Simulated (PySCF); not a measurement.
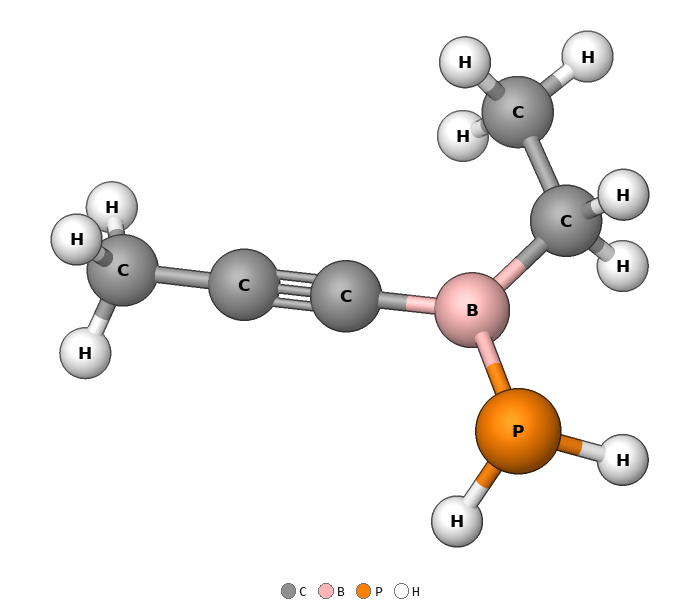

Computed geometry: GFN2-xTB optimisation. No frequency run is at hand to confirm it as a minimum. Level of theory: PBE0/def2-SVPD, gas phase (PySCF 2.14.0). Excitations: vertical, linear response.

Q: What is the dipole moment?

A: 2.03 D.

Q: Estimate the lowest vertical singlet excitation.

A: 3.90 eV.

Q: Estimate the HOMO energy (Kohn–Sham orbital).

A: −6.90 eV.

Q: What is the mean static polarisability?

A: 106.0 bohr³.

The geometry is semi-empirical. Around B, P such bond lengths and angles can be off by a tenth of an ångström or more and by several degrees, and values that hang on the shape move with them.

Time and hardware: the TDDFT PBE0/def2-SVPD run behind this (17 atoms in its input) needed 28 s on one thread of AMD EPYC 9R14, with a peak memory of 0.91 GiB. The host was shared with other jobs.
